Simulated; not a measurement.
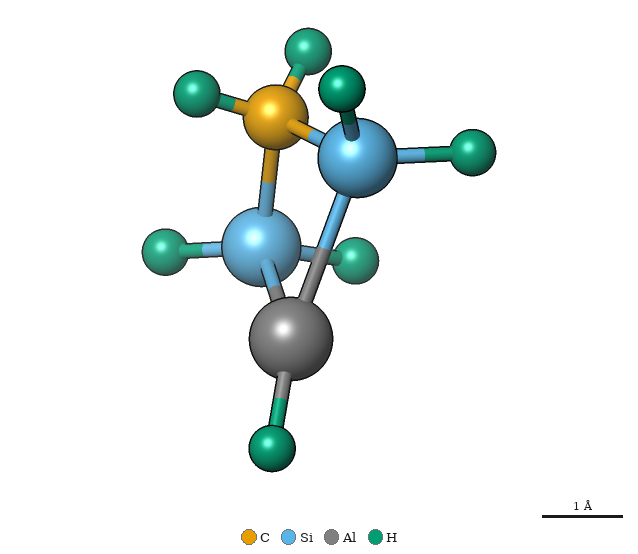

Starting geometry of the run.

The calculation was set up as follows.

```yaml
crystal:
  periodic: [false, false, false]
  atoms:
    - {symbol: C, position_ang: [-0.747664, 0.534736, -0.672099]}
    - {symbol: Si, position_ang: [-0.985686, -1.079636, 0.312146]}
    - {symbol: Al, position_ang: [1.019755, -0.462254, 1.591874]}
    - {symbol: Si, position_ang: [1.113754, 0.884669, -0.461803]}
    - {symbol: H, position_ang: [-1.096589, 0.500050, -1.706640]}
    - {symbol: H, position_ang: [-1.300711, 1.328913, -0.156651]}
    - {symbol: H, position_ang: [-0.684633, -2.241927, -0.579315]}
    - {symbol: H, position_ang: [-2.370503, -1.276613, 0.832297]}
    - {symbol: H, position_ang: [1.767697, -0.719014, 2.969164]}
    - {symbol: H, position_ang: [1.479980, 2.325923, -0.587270]}
    - {symbol: H, position_ang: [1.870001, 0.148151, -1.521003]}
basis:
  gaussian: {orbitals: "6-31G*"}
magnetization: {spin_polarized: true, initial_magnetization: 0}
hamiltonian: {xc: {name: revPBE}}
md: {timestep: 2 fs, n_steps: 50, ensemble: nvt_nose_hoover, temperature: 500, initial_velocities: maxwell_boltzmann, seed: 992}
```

It was started with:

```sh
dft run in.yaml --threads 2 --pin off --events-out ev --progress --plain --max-ram 4352MiB
```

Result (its end):

```
mean field -23495.48307083 eV, -863.4430770425 hartree, gradient 1.6e-5 eV, S^2 0.000000; 1 other end points of the search recorded, 0 dependent functions left out
the calculation of the forces begins
reference -23495.48313033 eV, -863.4430792290 hartree; 27, 27 occupied and 59, 59 virtual orbitals, 1091 factors
md step    50: t =   100.00 fs  T =   233.7 K  F+E_penalty+E_count = -23495.48307083 eV  E_kin = 0.271859 eV  conserved = -23495.36734323 eV  (32 SCF iters)
Total energy: -23495.48313033 eV, -863.4430792290 hartree
Atom 0 at    -0.641550     0.267396    -0.977202 Å, force    -0.846343     1.480672    -1.782002 eV/Å
Atom 1 at    -1.113130    -0.965015     0.432922 Å, force    -0.316417    -0.695161     0.192924 eV/Å
Atom 2 at     1.112205    -0.597035     1.573036 Å, force     0.086832    -0.080967    -0.213735 eV/Å
Atom 3 at     1.119358     1.021199    -0.428377 Å, force    -0.784981     0.037177     0.417037 eV/Å
Atom 4 at    -0.441393    -0.359492    -1.931965 Å, force    -0.518687     0.868160     1.089623 eV/Å
Atom 5 at    -1.443281     1.172699    -1.258907 Å, force     1.880758    -2.274367     0.675830 eV/Å
Atom 6 at    -1.042124    -2.380538    -0.163818 Å, force     0.262953     0.268927     0.026873 eV/Å
Atom 7 at    -2.557790    -1.107346     0.970691 Å, force     0.522440     0.540090    -0.106137 eV/Å
Atom 8 at     2.042336    -1.246326     2.799936 Å, force    -0.331967     0.323453    -0.458579 eV/Å
Atom 9 at     0.756588     2.338243     0.278823 Å, force     0.130724    -0.219743    -0.143517 eV/Å
Atom 10 at     2.006559     1.443934    -1.600826 Å, force    -0.085310    -0.248241     0.301683 eV/Å
Dipole moment:     0.087057     0.016263     0.042381 e Å
```

The calculation finished and met its thresholds.

Time and hardware: the calculation behind this (11 atoms in its input) took 2.8 min of wall time on 2 threads of Arm Neoverse V1. The host was shared with other jobs. The program was a development build.
